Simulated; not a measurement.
# NaGeCl3 (model cell, started as cubic perovskite with Ge in the octahedra): following an unstable mode, part 3 of 3

Aim: this structure of NaGeCl3 (model cell, started as cubic perovskite with Ge in the octahedra) is to be tested for unstable modes, and one is followed downhill.

DFT PBEsol, scalar-relativistic, plane waves, PAW; PAW set soft_1.

So far. Step 5 (Energy along the mode, all amplitudes (two of the runs …): The lowest of the steps tried is the last one, at 0.6 Å, 23.5 meV/atom below the parent; the bottom of the well need not coincide with a step. Step 7 (The new phase in its own primitive cell): The largest force component left is 0.53 meV/Å and the pressure is -0.003 GPa, within the tolerances set. The cell now holds 30.39 Å³/atom. The relaxed cell has a = 7.220, c = 10.100 Å (conventional setting).

The structure was built from a prototype and need not be the compound's stable phase.

**8. Modes of the new phase, k-mesh 9×9×9**

A relaxed structure may still be a saddle point, so its zone-centre modes are computed. The response to a homogeneous field gives the Born charges and the dielectric tensor.

input.yaml

```yaml
crystal:
  lattice:
    - [3.6098230626, 2.0841323169, 3.366555907]
    - [-3.6098230626, 2.0841323169, 3.366555907]
    - [0.0, -4.1682646338, 3.366555907]
  atoms:
    - { symbol: Na, position: [0.127519891, 0.127519891, 0.127519891] }
    - { symbol: Ge, position: [0.5040492259, 0.5040492259, 0.5040492259] }
    - { symbol: Cl, position: [0.4695699312, 0.9538363401, 0.4695699312] }
    - { symbol: Cl, position: [0.9538363401, 0.4695699312, 0.4695699312] }
    - { symbol: Cl, position: [0.4695699312, 0.4695699312, 0.9538363401] }
kpoints:
  mp_grid: { grid: [9, 9, 9] }
hamiltonian:
  xc: pbesol
  pseudopotentials: { kind: paw, paw: { folder: soft_1 }, xc_functional: pbe }
scf:
  occupations: { method: fixed }
output:
  eigenvalues: true
phonons:
  method: dfpt
  dielectric: true
  rigid_motions: translations
```

Command:

```bash
$ dft run input.yaml --threads 8 --pin off --max-ram 16384MiB --backend cpu --events-out ev --progress --plain --runs-dir out
```

Numbers of over 12 decimals in the logs are rounded to 6 here.

The program printed:

```text
[...]
Crystal: 5 atoms, lattice volume = 151.967 Å³
Basis set: ecut = 420 eV, 2933 PW (Γ), exchange–correlation on 72×72×72 points (8 copies of the dense FFT grid, shifted against one another)
Bands: 27, of which v1, the nominal top of the filled ones, is band 22 counted from 1 (21 counted from 0)
Symmetry: 6 space group operations
k-points: 365 of 729 (irreducible under 1 space group operation, time reversal used)
[...]
SCF iter   1: F=—  HF=-8919.152385 eV  |F-HF|=—  |Δ(HF+E_count)|=         —  Δρ=5.05e-2  dr2=3.89e0  ethr=3.10e-3  ⟨swp⟩=5.0  Hψ=40310  notcnv=0  defer=945
[...]
SCF iter  13: F=-8917.413698 eV  HF=-8917.413698 eV  |F-HF|=4.37e-11  |Δ(HF+E_count)|=   1.21e-9  Δρ=1.11e-7  dr2=2.33e-11  ethr=1.00e-12  ⟨swp⟩=17.1  Hψ=73354  notcnv=0
SCF 1 converged in 13 iterations: F = -8917.413698 eV  dr2 = 2.33e-11
[...]
NSCF: frozen V_eff on 13 k-points
DFPT response loops at Γ: preconditioner auto → none (the input reference at scf.mixing.eps_inf says where Resta's filter doesn't serve); β = 0.50; Broyden in place of MSR1
── the response to a field inside a basis, on 12×12×12 k-points: an SCF that follows is theirs, and a resumed run solves both again ──
Bands: 23, of which v1, the nominal top of the filled ones, is band 22 counted from 1 (21 counted from 0)
k-points: 182 of 1728 (time reversal used)
[...]
Eigensolver: Dense (182 Hₖ)
SCF iter   1: F=—  HF=-8917.400948 eV  |F-HF|=—  |Δ(HF+E_count)|=         —  Δρ=1.13e-4  dr2=4.05e-6  ethr=1.00e-1
[...]
SCF iter   4: F=-8917.400952 eV  HF=-8917.400952 eV  |F-HF|=6.04e-9  |Δ(HF+E_count)|=   5.36e-8  Δρ=1.88e-6  dr2=8.08e-9  ethr=2.33e-10
SCF 1 converged in 4 iterations: F = -8917.400952 eV  dr2 = 8.08e-9
[...]
SCF converged after 13 iterations
Free energy (F): -8917.413698 eV
[...]
Internal energy: -8917.413698 eV  (E = F + TS)
E sigma→0 (E₀):  -8917.413698 eV
Fermi energy:    2.416040 eV
[...]
--- Band table (eV; the first three rows and the last of 365) ---
  k-point 0: bands = [... 18 lower, -0.5229, -0.2624, -0.2624, -0.1114, 5.0373, 7.1177, 7.6972, 7.6972, ... 1 higher]
  k-point 1: bands = [... 18 lower, -0.5191, -0.2777, -0.2648, -0.1341, 5.1438, 7.1015, 7.5497, 7.6728, ... 1 higher]
  k-point 2: bands = [... 18 lower, -0.5567, -0.3400, -0.1701, -0.1382, 5.4410, 6.7169, 7.3378, 7.6255, ... 1 higher]
  k-point 364: bands = [... 18 lower, -0.7185, -0.4017, -0.1593, 0.7520, 5.1335, 6.4700, 7.1233, 7.1414, ... 1 higher]
--- Phonons (Γ-DFPT): 6 representative perturbations + reference, on 365 of 729 k-points (Σ response iterations 18) ---
  k mesh reduced under 1 symmetry operation, with k and −k counted as one. Each operation leaves every solved perturbation unchanged. A smaller set is not considered because the run solves the response to a homogeneous field
  ASR residual: 7.835e-5 → 0.000e0 eV/Å²; symmetrization residual: 4.270e-5 eV/Å²
  ASR residual per site (eV/Å²): 7.84e-5 1.52e-5 5.36e-5 5.36e-5 6.56e-5
[...]
ε∞ (high-frequency dielectric tensor):
        3.933581     0.000000     0.000000
        0.000000     3.933581     0.000000
        0.000000     0.000000     4.161764
  softest optical mode at Γ: -15.03 cm⁻¹; the repairs (sum rule, projections) moved no ω² at Γ by more than (2.92 cm⁻¹)²
  Born effective charges Z* (e; rows j = field, columns β = displacement):
    site 0:
         1.25054   -0.00000    0.00000
        -0.00000    1.25054    0.00000
        -0.00000    0.00000    1.09565
    site 1:
         3.21249    0.00000    0.00000
         0.00000    3.21249    0.00000
         0.00000    0.00000    3.15779
    site 2:
        -1.99722    0.88255    1.13459
         0.88255   -0.97814   -0.65505
         1.10734   -0.63932   -1.41781
    site 3:
        -1.99722   -0.88255   -1.13459
        -0.88255   -0.97814   -0.65505
        -1.10734   -0.63932   -1.41781
    site 4:
        -0.46859   -0.00000    0.00000
        -0.00000   -2.50676    1.31011
         0.00000    1.27865   -1.41781
  Z* charge neutrality: 3.446e-3 e pre-enforcement
  solved inside a basis spanned on kpoints, on 12×12×12 k-points, its susceptibility summed on 14×14×14: ε∞ is read to err by 1.3e-2, Z* by 2.0e-2 e (field_mesh: kpoints solves on kpoints); Z* is corrected for what the basis lacks
  optical modes at Γ without the LO–TO term, one row a degenerate level:
      ω (cm⁻¹)  modes    IR ((D/Å)²/amu)
        -15.03      1             0.0000
         48.18      2             2.5870
         84.39      2             0.1973
         99.61      1             0.7274
        142.18      2             2.1084
        174.05      1             2.2293
        186.93      2            20.8507
        226.10      1             8.5322
  optical modes at Γ + LO–TO along q̂ = [1.0000, 0.0000, 0.0000]:
      ω (cm⁻¹)  modes    IR ((D/Å)²/amu)
        -15.03      1             0.0000
         48.18      1             1.2935
         64.23      1             0.1855
         84.39      1             0.0987
         85.60      1             0.0325
         99.61      1             0.7274
        142.18      1             1.0542
        145.95      1             0.0826
        174.05      1             2.2293
        186.93      1            10.4253
        226.10      1             8.5322
        278.88      1            12.5712
  optical modes at Γ + LO–TO along q̂ = [0.0000, 1.0000, 0.0000]:
      ω (cm⁻¹)  modes    IR ((D/Å)²/amu)
        -15.03      1             0.0000
         48.18      1             1.2935
[...]
174.05      1             2.2293
        186.93      1            10.4253
        226.10      1             8.5322
        278.88      1            12.5712
  optical modes at Γ + LO–TO along q̂ = [0.0000, 0.0000, 1.0000]:
      ω (cm⁻¹)  modes    IR ((D/Å)²/amu)
        -15.03      1             0.0000
         48.18      2             2.5870
         84.39      2             0.1973
        105.28      1             0.1600
        142.18      2             2.1084
        182.45      1             0.3182
        186.93      2            20.8507
        292.76      1            11.0107
```

Elapsed: 3.6 min, on 8 threads of Arm Neoverse V1, shared host; peak memory 5.8 GiB; 27 min of CPU time.

Numbers from this step:

| Quantity | Value |
| --- | --- |
| sum-rule residual before enforcement | 7.84e-5 eV/Å² |
| miss of the charge sum rule | 0.003446 e |
| estimated error of the dielectric tensor | 0.01314 |
| estimated error of the Born charges | 0.01977 e |
| point group | 3m |
| highest optical mode at the zone centre (no LO-TO term) | 226.1 cm⁻¹ |
| lowest optical zone-centre mode | -15.03 cm⁻¹ |
| mean high-frequency dielectric constant | 4.010 |
| largest Born charge (third of the trace) | 3.194 e |
| top of the zone-centre spectrum with the field | 292.8 cm⁻¹ |

Without the LO-TO term. Patterns of degenerate modes are one choice out of their space. The modes at Γ (shares of kinetic energy by element, %) (negative means imaginary):

| mode | frequency (cm⁻¹) | symmetry | Na % | Ge % | Cl % |
| --- | --- | --- | --- | --- | --- |
| 1 | -15.0 | A2 | 0 | 0 | 100 |
| 2 | 0.0 | acoustic | 11 | 36 | 53 |
| 3 | 0.0 | acoustic | 11 | 36 | 53 |
| 4 | 0.0 | acoustic | 11 | 36 | 53 |
| 5 | 48.2 | E | 43 | 3 | 54 |
| 6 | 48.2 | E | 43 | 3 | 54 |
| 7 | 84.4 | E | 3 | 17 | 80 |
| 8 | 84.4 | E | 3 | 17 | 80 |
| 9 | 99.6 | A1 | 56 | 20 | 24 |
| 10 | 142.2 | E | 42 | 3 | 55 |
| 11 | 142.2 | E | 42 | 3 | 55 |
| 12 | 174.1 | A1 | 31 | 13 | 56 |
| 13 | 186.9 | E | 0 | 41 | 59 |
| 14 | 186.9 | E | 0 | 41 | 59 |
| 15 | 226.1 | A1 | 2 | 31 | 68 |

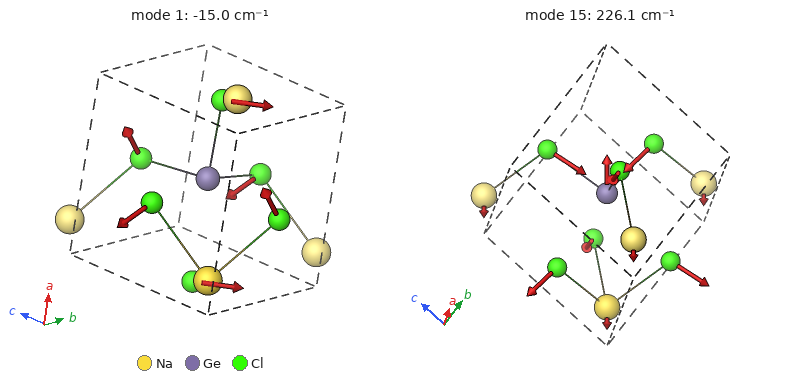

Displacement patterns of modes 1 and 15 at Γ; arrows are exaggerated. Some periodic images of atoms are drawn too.

Optical modes at the zone centre, without and with the macroscopic field of the longitudinal modes; each column is sorted by frequency, so a row need not hold one and the same mode. Modes with and without the field, by row:

| rank among optical modes | no field (cm⁻¹) | q along (1, 0, 0) (cm⁻¹) | q along (0, 0, 1) (cm⁻¹) |
| --- | --- | --- | --- |
| 1 | -15 | -15 | -15 |
| 2 | 48.2 | 48.2 | 48.2 |
| 3 | 48.2 | 64.2 | 48.2 |
| 4 | 84.4 | 84.4 | 84.4 |
| 5 | 84.4 | 85.6 | 84.4 |
| 6 | 99.6 | 99.6 | 105.3 |
| 7 | 142.2 | 142.2 | 142.2 |
| 8 | 142.2 | 145.9 | 142.2 |
| 9 | 174.1 | 174.1 | 182.4 |
| 10 | 186.9 | 186.9 | 186.9 |
| 11 | 186.9 | 226.1 | 186.9 |
| 12 | 226.1 | 278.9 | 292.8 |

Born charge (rows field, columns displacement) (e), principal values of the symmetric part by kind of site:

| atom | atoms with these values | low | middle | high | mean |
| --- | --- | --- | --- | --- | --- |
| Na1 | 1 | 1.10 | 1.25 | 1.25 | 1.20 |
| Ge2 | 1 | 3.16 | 3.21 | 3.21 | 3.19 |
| Cl3 | 3 | -3.37 | -0.56 | -0.47 | -1.46 |

In full for Cl3:

```
-2.00  0.88  1.13
 0.88 -0.98 -0.66
 1.11 -0.64 -1.42
```

High-frequency dielectric tensor:

```
3.93 0.00 0.00
0.00 3.93 0.00
0.00 0.00 4.16
```

Transverse modes; imaginary modes are left out. Lines of the infrared spectrum (strongest = 100):

| position (cm⁻¹) | label | relative intensity |
| --- | --- | --- |
| 48 | E | 12 |
| 84 | E | 0.9 |
| 100 | A1 | 3.5 |
| 142 | E | 10 |
| 174 | A1 | 11 |
| 187 | E | 100 |
| 226 | A1 | 41 |

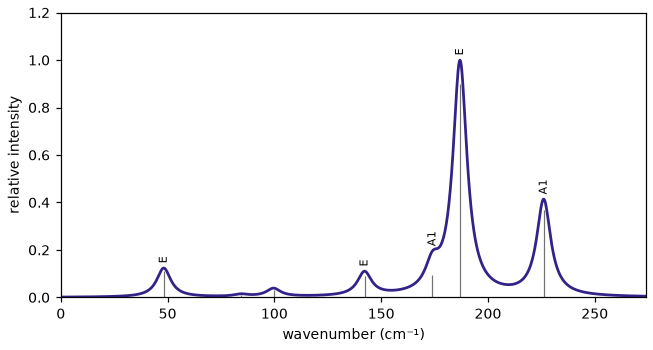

The infrared spectrum, broadened with Lorentzians of width 8 cm⁻¹; bars mark the lines.

Before it was imposed, the acoustic sum rule was missed by 7.8e-5 eV/Å² and the charge sum rule by 0.0034 e. Small misses are needed for a sound result but don't prove that mesh and cutoff are converged. The lowest optical mode is imaginary, 15.0i cm⁻¹, so the energy falls along it.

**9. Summary of results**

| Quantity | Value |
| --- | --- |
| unstable mode of the parent | q = (0, 0, 0), 90i cm⁻¹ |
| depth at the lowest point sampled | 23.5 meV/atom |
| largest atomic shift at that point | 0.6 Å |
| space group reached (within 0.01 Å) | R3m |
| energy gained over the parent (first relaxation, on the mesh of the frozen mode) | 51.0 meV/atom |
| volume per atom, phase reached | 30.4 Å³ |
| gap on the k-mesh, phase reached | 1.79 eV |
| lowest optical zone-centre mode, phase reached | -15.0 cm⁻¹ |
| highest optical mode at the zone centre (no LO-TO term), phase reached | 226 cm⁻¹ |

What this shows: Along this mode the structure falls into R3m, 51.0 meV/atom below the parent. At the parent's cell the well is 23.50 meV/atom deep on the steps tried, with its lowest point at a shift of 0.6 Å. That is the last step tried, so the steps alone don't bracket the bottom of the well. Relaxing atoms and cell changes the gain by +27.51 meV/atom against the lowest step (energies at zero smearing). The new phase still has an imaginary mode at the zone centre of its cell, so it is a saddle point on the way to a lower structure. Of the 6 patterns followed to their end from this parent, this one ends 37.2 meV/atom above the lowest, Imma. Each path keeps the symmetry of its pattern, so a lower phase may lie along a pattern not tried. The PAW files were made for PBE and serve the other functionals too. The starting cell was built on a prototype and not taken from a measurement, so the phase need not exist.

[Logs are printed without paths, hosts, clocks, repeated set-up lines and the standing remarks that a program may print on its own settings, such as how far it seeks lower states.]

[Hosts, paths, dates, database ids (printed as entryN), source tags and the programs' standing remarks are cut or masked in the printed files.]
